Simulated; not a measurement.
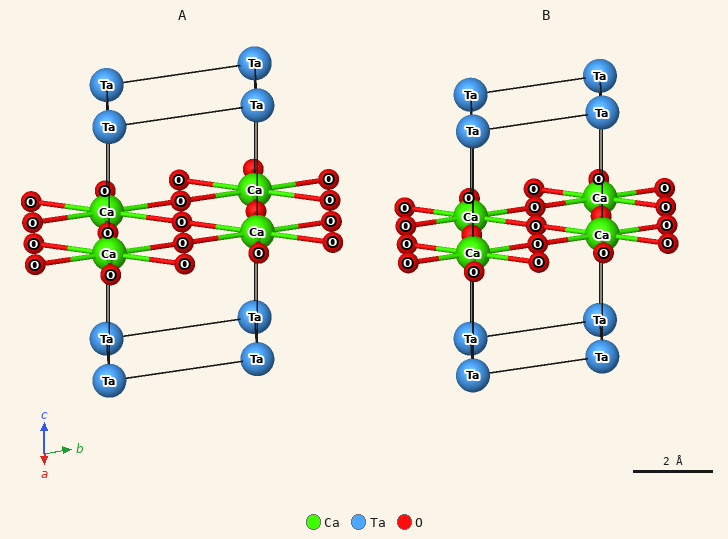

Two geometries of crystalline CaTaO3 (a generated structure, set up in P6/mmm) (coarse preliminary run), drawn at one scale. One is the start of a relaxation, the other its converged end. Style: ball-and-stick. Shown: the cell of the calculation, from a free direction.

Method: DFT PBE, scalar-relativistic, plane waves, PAW. (plane-wave cutoff 420 eV; k-point mesh 6 × 6 × 4; occupations gaussian; smearing width 0.1 eV; collinear spin; cell and atoms relaxed; force threshold 0.04 eV/Å; at most 70 steps)

### Which of the two is the end point?

Structure A is the relaxed one. The energy falls by 648 meV per atom in 6 accepted moves (8 points after the start). All forces vanish by symmetry, so only the cell relaxes. Pressure: 37.64 GPa at the start and 0.12 GPa at the end. At 2 points the geometry stayed and the basis and grid were re-selected for the new cell (energy shift of 47.7 meV per atom at most each time). No atom moves by more than 0.005 Å relative to the cell. Cell: a = b 3.832 → 4.387 Å (+14.5 %), c 6.396 → 6.652 Å (+4.0 %). Volume +36.3 %. Some distances before and after: Ca–O 1.916 → 2.194 Å, Ca–Ta 3.198 → 3.326 Å. The space group stays P6/mmm (No. 191). The run may lie on a higher electronic state than the lowest, so the end point isn't shown to be the ground-state structure. Cost: 66 s on 1 thread of Arm Neoverse V2, with other jobs on the host, peak memory 0.43 GiB.

Limits of the set-up: layers or molecules are held without a dispersion correction, so their spacing is unreliable.
